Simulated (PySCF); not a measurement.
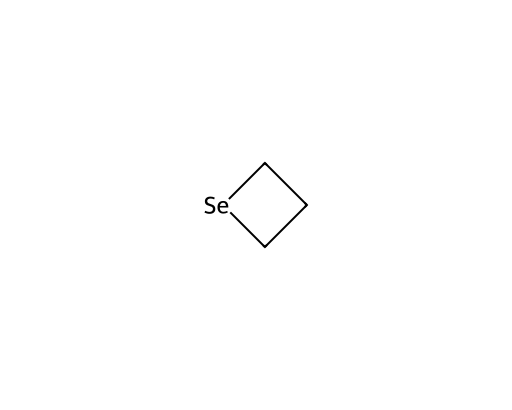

The geometry was computed by an optimisation with GFN2-xTB. No frequency run is at hand to confirm it as a minimum. Properties computed with B3LYP/def2-SVPD, gas phase (PySCF 2.14.0). Excitations: vertical, linear response.

### Estimate the lowest vertical singlet excitation.

3.69 eV.

### What is the HOMO energy (Kohn–Sham orbital)?

−5.83 eV.

### What is the dipole moment?

1.87 D.

### Estimate the mean static polarisability.

63.0 bohr³.

The geometry is semi-empirical. Around Se such bond lengths and angles can be off by a tenth of an ångström or more and by several degrees, and values that hang on the shape move with them.

Run time: the TDDFT B3LYP/def2-SVPD run behind this (10 atoms in its input) needed 14 s of wall time on one thread (processor not recorded).
